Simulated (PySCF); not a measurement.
# CNO: geometry relaxation

System: CNO, multiplicity 2.
Method: SVWN5/def2-SVP, UKS (PySCF 2.14.0).

The geometry comes from this level: PBE0-D4/def2-TZVP symmetrised. Figures and captions count atoms from 1; the log counts them from 0 in places.

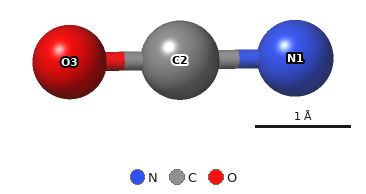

The starting structure (ball-and-stick view, seen on its broad side; atoms are numbered from 1 in the order of the input). Bond lengths as drawn: C–N 1.22 Å and C–O 1.17 Å.

## Input file (input.py)
```python
import numpy
from pyscf import gto, dft, symm
from pyscf.hessian import thermo
from pyscf.geomopt.geometric_solver import kernel as optimise

mol = gto.M(
    atom='''
N        0.000000       0.000000      -1.204963
C        0.000000       0.000000       0.017169
O        0.000000       0.000000       1.187794
''',
    charge=0,
    verbose=3,
    max_memory=1860,
    spin=1,
    basis='def2-svp',
)

mf = dft.UKS(mol, xc='svwn')
mf.conv_tol = 1e-10
mf.grids.level = 4
converged, mol_eq = optimise(mf, maxsteps=80)
print('converged:', converged)
print(mol_eq.tostring())

mf.reset(mol_eq)
mol = mol_eq
mf.kernel()
e_final = mf.e_tot
print('E = %.10f Eh' % e_final)
hess = mf.Hessian().kernel()
modes = thermo.harmonic_analysis(mol, hess)
print('frequencies (1/cm)', numpy.round(modes['freq_wavenumber'], 1))
symm.geom.TOLERANCE = 1e-3  # for the symmetry number
th = thermo.thermo(mf, modes['freq_au'], 298.15, 101325)
thermo.dump_thermo(mol, th)
```

Launched with:
```bash
OMP_NUM_THREADS=1 python input.py
```

## Output
```
#|     Arguments passed to driver run_optimizer():      |#
customengine              <pyscf.geomopt.geometric_solver.PySCFEngine object>
maxiter                   80
----------------------------------------------------------
Custom engine selected.
Bonds will be generated from interatomic distances less than 1.20 times sum of covalent radii
9 internal coordinates being used (instead of 9 Cartesians)
Internal coordinate system (atoms numbered from 1):
Distance 1-2
Distance 2-3
LinearAngleX 1-2-3
LinearAngleY 1-2-3
Translation-X 1-3
Translation-Y 1-3
Translation-Z 1-3
Rotation-A 1-3
Rotation-B 1-3
Rotation-C 1-3
<class 'geometric.internal.Distance'> : 2
<class 'geometric.internal.LinearAngle'> : 2
<class 'geometric.internal.TranslationX'> : 1
<class 'geometric.internal.TranslationY'> : 1
<class 'geometric.internal.TranslationZ'> : 1
<class 'geometric.internal.RotationA'> : 1
<class 'geometric.internal.RotationB'> : 1
<class 'geometric.internal.RotationC'> : 1
> ===== Optimization Info: ====
> Job type: Energy minimization
> Maximum number of optimization cycles: 80
> Initial / maximum trust radius (Angstrom): 0.100 / 0.300
> Convergence Criteria:
> Will converge when all 5 criteria are reached:
>  |Delta-E| < 1.00e-06
>  RMS-Grad  < 3.00e-04
>  Max-Grad  < 4.50e-04
>  RMS-Disp  < 1.20e-03
>  Max-Disp  < 1.80e-03
> === End Optimization Info ===

Geometry optimization cycle 1
Cartesian coordinates (Angstrom)
 Atom        New coordinates             dX        dY        dZ
   N   0.000000   0.000000  -1.204963    0.000000  0.000000  0.000000
   C   0.000000   0.000000   0.017169    0.000000  0.000000  0.000000
   O   0.000000   0.000000   1.187794    0.000000  0.000000  0.000000

WARN: Mole.unit (angstrom) is changed to Bohr

WARN: HOMO -0.313391683975898 >= LUMO -0.313391683975898

WARN: HOMO -0.260374780722432 >= LUMO -0.259748998799575

WARN: HOMO -0.282601595887122 >= LUMO -0.281857029485948

WARN: HOMO -0.278360682900192 >= LUMO -0.278040813832573

WARN: HOMO -0.277381306786367 >= LUMO -0.27732177159301

WARN: HOMO -0.277240180541117 >= LUMO -0.277140982588845

WARN: HOMO -0.277301070385949 >= LUMO -0.277076489067167

WARN: HOMO -0.27730802503052 >= LUMO -0.276963975226485

WARN: HOMO -0.277323600124503 >= LUMO -0.276962953384698

WARN: HOMO -0.277407397529823 >= LUMO -0.277021138778001

WARN: HOMO -0.277384608449671 >= LUMO -0.276996262404327

WARN: HOMO -0.277385596113465 >= LUMO -0.276996939297818

WARN: HOMO -0.277385604075206 >= LUMO -0.276997013743541

WARN: HOMO -0.277385511330845 >= LUMO -0.276996926171355

converged SCF energy = -166.555833034702  <S^2> = 0.75345646  2S+1 = 2.0034535
--------------- UKS_Scanner gradients ---------------
         x                y                z
0 N    -0.0000000000     0.0000000000     0.0114444457
1 C     0.0000000000    -0.0000000000     0.0149158660
2 O    -0.0000000000     0.0000000000    -0.0263599583
----------------------------------------------
cycle 1: E = -166.555833035  dE = -166.556  norm(grad) = 0.0323776
Step    0 : Gradient = 1.869e-02/2.636e-02 (rms/max) Energy = -166.5558330347
Hessian Eigenvalues: 5.00000e-02 5.00000e-02 5.00000e-02 ... 2.50000e-01 9.44449e-01 1.21085e+00

Geometry optimization cycle 2
Cartesian coordinates (Angstrom)
 Atom        New coordinates             dX        dY        dZ
   N  -0.000000  -0.000000  -1.213082   -0.000000 -0.000000 -0.008119
   C   0.000000  -0.000000   0.015463    0.000000 -0.000000 -0.001706
   O   0.000000   0.000000   1.197608    0.000000  0.000000  0.009814

WARN: HOMO -0.286842672771999 >= LUMO -0.286428772102414

WARN: HOMO -0.277859331136793 >= LUMO -0.277308338336842

WARN: HOMO -0.276861325004814 >= LUMO -0.276456927511198

WARN: HOMO -0.277460599253667 >= LUMO -0.277067484636475

WARN: HOMO -0.278012016199652 >= LUMO -0.277611378009224

WARN: HOMO -0.277958181802178 >= LUMO -0.277558401725625

WARN: HOMO -0.27796349976916 >= LUMO -0.277563217796452

WARN: HOMO -0.277963422360564 >= LUMO -0.277563102141713

WARN: HOMO -0.277962477249571 >= LUMO -0.277562053293254

WARN: HOMO -0.277962284590825 >= LUMO -0.277561877762887

WARN: HOMO -0.277962310579724 >= LUMO -0.277561908131371

converged SCF energy = -166.55622476473  <S^2> = 0.753634  2S+1 = 2.0036307
--------------- UKS_Scanner gradients ---------------
         x                y                z
0 N    -0.0000000000    -0.0000000000    -0.0009222051
1 C     0.0000000000     0.0000000000     0.0050394614
2 O     0.0000000000    -0.0000000000    -0.0041170487
----------------------------------------------
cycle 2: E = -166.556224765  dE = -0.00039173  norm(grad) = 0.00657242
Step    1 : Displace = 7.419e-03/9.817e-03 (rms/max) Trust = 1.000e-01 (=) Grad = 3.795e-03/5.039e-03 (rms/max) E (change) = -166.5562247647 (-3.917e-04) Quality = 1.100
Hessian Eigenvalues: 5.00000e-02 5.00000e-02 5.00000e-02 ... 2.50000e-01 9.96288e-01 1.02147e+00

Geometry optimization cycle 3
Cartesian coordinates (Angstrom)
 Atom        New coordinates             dX        dY        dZ
   N   0.000000  -0.000000  -1.213461    0.000000 -0.000000 -0.000379
   C   0.000000   0.000000   0.014574   -0.000000  0.000000 -0.000889
   O   0.000000   0.000000   1.198869   -0.000000  0.000000  0.001261

WARN: HOMO -0.279003432986747 >= LUMO -0.278619981711711

WARN: HOMO -0.278445810933946 >= LUMO -0.278021183304082

WARN: HOMO -0.278158977993367 >= LUMO -0.277771178760624

WARN: HOMO -0.278186373582971 >= LUMO -0.277802787231671

WARN: HOMO -0.278246650330223 >= LUMO -0.277863240499708

WARN: HOMO -0.278233941937286 >= LUMO -0.277851197349615

WARN: HOMO -0.278234956617082 >= LUMO -0.277852226754508

WARN: HOMO -0.278236496120511 >= LUMO -0.277853750787662

WARN: HOMO -0.278236252241361 >= LUMO -0.277853457180801

WARN: HOMO -0.278236184606845 >= LUMO -0.277853387097505

converged SCF energy = -166.55623505061  <S^2> = 0.75366261  2S+1 = 2.0036593
--------------- UKS_Scanner gradients ---------------
         x                y                z
0 N     0.0000000000     0.0000000000    -0.0006969255
1 C    -0.0000000000    -0.0000000000     0.0012706698
2 O     0.0000000000     0.0000000000    -0.0005735492
----------------------------------------------
cycle 3: E = -166.556235051  dE = -1.02859e-05  norm(grad) = 0.00155861
Step    2 : Displace = 9.172e-04/1.263e-03 (rms/max) Trust = 1.414e-01 (+) Grad = 8.999e-04/1.271e-03 (rms/max) E (change) = -166.5562350506 (-1.029e-05) Quality = 1.168
Hessian Eigenvalues: 5.00000e-02 5.00000e-02 5.00000e-02 ... 2.50000e-01 7.62153e-01 1.10773e+00

Geometry optimization cycle 4
Cartesian coordinates (Angstrom)
 Atom        New coordinates             dX        dY        dZ
   N   0.000000  -0.000000  -1.213296    0.000000  0.000000  0.000165
   C  -0.000000  -0.000000   0.014278   -0.000000 -0.000000 -0.000296
   O  -0.000000  -0.000000   1.198992   -0.000000 -0.000000  0.000123

WARN: HOMO -0.278288605873963 >= LUMO -0.277913627551298

WARN: HOMO -0.278415152956777 >= LUMO -0.278029146804725

WARN: HOMO -0.278335671166648 >= LUMO -0.277958905451908

WARN: HOMO -0.278321911930409 >= LUMO -0.277946414938398

WARN: HOMO -0.278325005696989 >= LUMO -0.277949670463676

WARN: HOMO -0.278325303494541 >= LUMO -0.277950064730928

WARN: HOMO -0.278325380165418 >= LUMO -0.277950218174418

WARN: HOMO -0.278325065184735 >= LUMO -0.277949865055266

WARN: HOMO -0.278325274441368 >= LUMO -0.277950063782706

converged SCF energy = -166.556235624692  <S^2> = 0.75366701  2S+1 = 2.0036637
--------------- UKS_Scanner gradients ---------------
         x                y                z
0 N     0.0000000000    -0.0000000000    -0.0001237434
1 C    -0.0000000000    -0.0000000000     0.0001000666
2 O    -0.0000000000     0.0000000000     0.0000238752
----------------------------------------------
cycle 4: E = -166.556235625  dE = -5.74081e-07  norm(grad) = 0.000160922
```

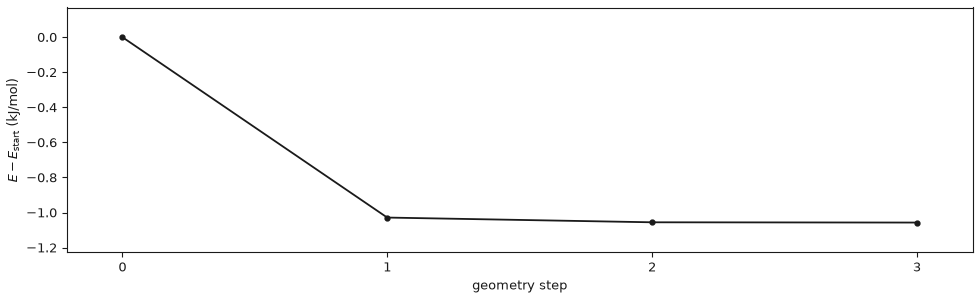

Progress of the relaxation, step by step (steps are counted from 0). The largest move after the best rigid fit is that of O3, 0.011 Å. By element the largest moves are O 0.011 Å, N 0.008 Å, C 0.003 Å. Distances before and after: C2–O3 1.171 → 1.185 Å, N1–C2 1.222 → 1.228 Å. Over 3 geometry steps the energy falls by 1.06 kJ/mol. Largest force component: 1.4 eV/Å at the start, 0.0064 eV/Å at the end. (Atoms are counted from 1 in the order of the input.)

```
Step    3 : Displace = 2.080e-04/2.931e-04 (rms/max) Trust = 2.000e-01 (+) Grad = 9.291e-05/1.237e-04 (rms/max) E (change) = -166.5562356247 (-5.741e-07) Quality = 1.083
Hessian Eigenvalues: 5.00000e-02 5.00000e-02 5.00000e-02 ... 2.50000e-01 7.62153e-01 1.10773e+00
Converged! =D

converged: True
N           0.00000000       -0.00000000       -1.21329632
C          -0.00000000       -0.00000000        0.01427801
O          -0.00000000       -0.00000000        1.19899181

WARN: HOMO -0.312353105752245 >= LUMO -0.312353105752245

WARN: HOMO -0.262023332710833 >= LUMO -0.261337828060062

WARN: HOMO -0.283637471638318 >= LUMO -0.28294443469816

WARN: HOMO -0.279294329518139 >= LUMO -0.278973018159736

WARN: HOMO -0.278373250960818 >= LUMO -0.278314217995543

WARN: HOMO -0.278192419486546 >= LUMO -0.278095491249408

WARN: HOMO -0.278268720924734 >= LUMO -0.278048005008398

WARN: HOMO -0.278237425445077 >= LUMO -0.27789987817132

WARN: HOMO -0.278284725401787 >= LUMO -0.277929795095952

WARN: HOMO -0.278347360119063 >= LUMO -0.277975660585963

WARN: HOMO -0.278324518700296 >= LUMO -0.277949466093917

WARN: HOMO -0.278325158365238 >= LUMO -0.277949854227227

WARN: HOMO -0.278325220239055 >= LUMO -0.27794999297844

WARN: HOMO -0.278325004872841 >= LUMO -0.277949799242637

converged SCF energy = -166.55623562464  <S^2> = 0.75366703  2S+1 = 2.0036637
E = -166.5562356246 Eh
frequencies (1/cm) [ 464.6  550.9 1301.1 2086.4]
temperature 298.1500 [K]
pressure 101325.00 [Pa]
Rotational constants [GHz] inf 11.62075 11.62075
Symmetry number 1
Zero-point energy (ZPE) 0.01003 [Eh]   26335.802 [J/mol]
                           tot       elec      trans        rot        vib
Entropy [J/mol/K]       227.207      5.763    155.366     60.542      5.536
Cv [J/mol/K]             31.758      0.000     12.472      8.314     10.972
Cp [J/mol/K]             40.072      0.000     20.786      8.314     10.972
Internal energy [J/mol]                      3718.434   2478.956  27523.208
Internal energy [Eh]   -166.54339  -166.55624
Enthalpy [J/mol]                             6197.391   2478.956  27523.208
Enthalpy [Eh]          -166.54245
Gibbs free energy [J/mol]                  -40124.960 -15571.602  25872.580
Gibbs free energy [Eh] -166.56825
```

## Trajectory as extended XYZ (Å, eV, eV/Å), 4 frames, from step=0 to step=3
```
3
Properties=species:S:1:pos:R:3:forces:R:3 step=0 energy=-4532.21510
N     0.0000    0.0000   -1.2050    0.0000   0.0000  -0.5885
C     0.0000    0.0000    0.0172    0.0000   0.0000  -0.7670
O     0.0000    0.0000    1.1878    0.0000   0.0000   1.3555
3
Properties=species:S:1:pos:R:3:forces:R:3 step=1 energy=-4532.22576
N     0.0000    0.0000   -1.2131    0.0000   0.0000   0.0474
C     0.0000    0.0000    0.0155    0.0000   0.0000  -0.2591
O     0.0000    0.0000    1.1976    0.0000   0.0000   0.2117
3
Properties=species:S:1:pos:R:3:forces:R:3 step=2 energy=-4532.22604
N     0.0000    0.0000   -1.2135    0.0000   0.0000   0.0358
C     0.0000    0.0000    0.0146    0.0000   0.0000  -0.0653
O     0.0000    0.0000    1.1989    0.0000   0.0000   0.0295
3
Properties=species:S:1:pos:R:3:forces:R:3 step=3 energy=-4532.22606
N     0.0000    0.0000   -1.2133    0.0000   0.0000   0.0064
C     0.0000    0.0000    0.0143    0.0000   0.0000  -0.0051
O     0.0000    0.0000    1.1990    0.0000   0.0000  -0.0012
```

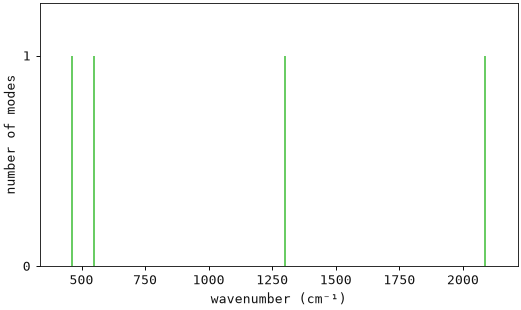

Harmonic vibrational wavenumbers from the force constants; neighbouring modes closer than 7 cm⁻¹ are counted in one stick. 4 modes from 465 to 2086 cm⁻¹, none imaginary.

## Key numbers

```json
{"quantity": "outcome", "value": "converged"}
{"quantity": "total energy", "value": "−166.556236 hartree"}
{"quantity": "basis functions", "value": "42"}
{"quantity": "⟨S²⟩", "value": "0.754"}
{"quantity": "zero-point energy", "value": "0.010031 hartree"}
{"quantity": "dipole moment", "value": "0.78 D"}
{"quantity": "wavenumbers, lowest and highest", "value": "465 and 2086 cm⁻¹"}
{"quantity": "hardware", "value": "1 thread of Intel Xeon (Sapphire Rapids), 16 GiB of memory available, shared host"}
{"quantity": "wall time", "value": "20 s"}
{"quantity": "peak memory", "value": "0.54 GiB"}
```
